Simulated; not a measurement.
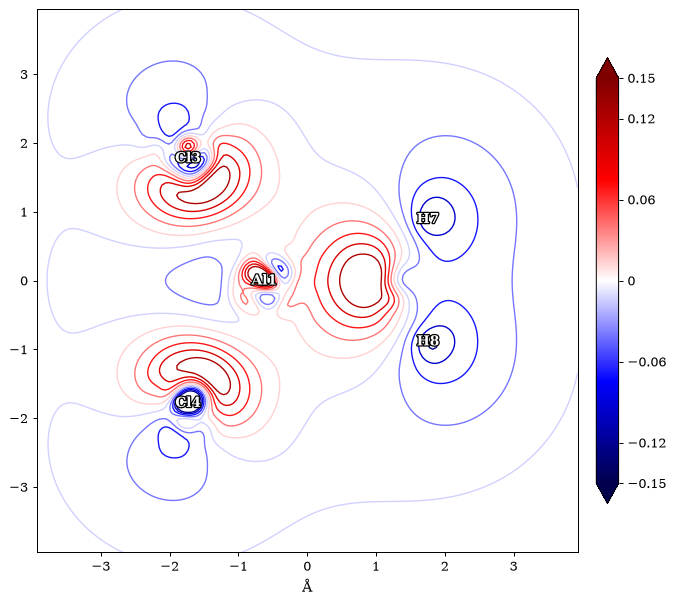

The picture shows: CH3AlCl2···H2. One frontier orbital on the plane of atoms Cl3, Al1 and Cl4 (values in Å⁻³ᐟ²; the overall sign is arbitrary).

The product side of a reaction path; geometry: PBE0-D4/def2-TZVP.

The calculation used RKS PBE0-D4/def2-TZVPP.

```tsv
atom	x (Å)	y (Å)	z (Å)
Al	-0.6829	-0.2147	-0.4937
H	0.5300	1.6428	-1.3801
Cl	-0.3405	-1.2295	-2.2961
Cl	-2.3900	1.0010	-0.4314
H	0.9387	1.5005	-0.7635
C	0.3378	-0.6067	1.0967
H	1.3697	-0.8737	0.8559
H	0.3426	0.2384	1.7893
H	-0.1054	-1.4579	1.6230
```

> Which orbital is it: HOMO or LUMO?

The LUMO, at −0.28 eV. By Hirshfeld shares it lies mainly on Al1 (about 60 %), Cl3 (about 10 %), Cl4 (about 10 %) and C6 (about 10 %).

Run time: a run of the PBE0-D4/def2-TZVPP calculation behind this (9 atoms in its input) needed 2.7 s of wall time on 4 threads of Arm Neoverse V1. The host was shared with other jobs. The program was a development build.
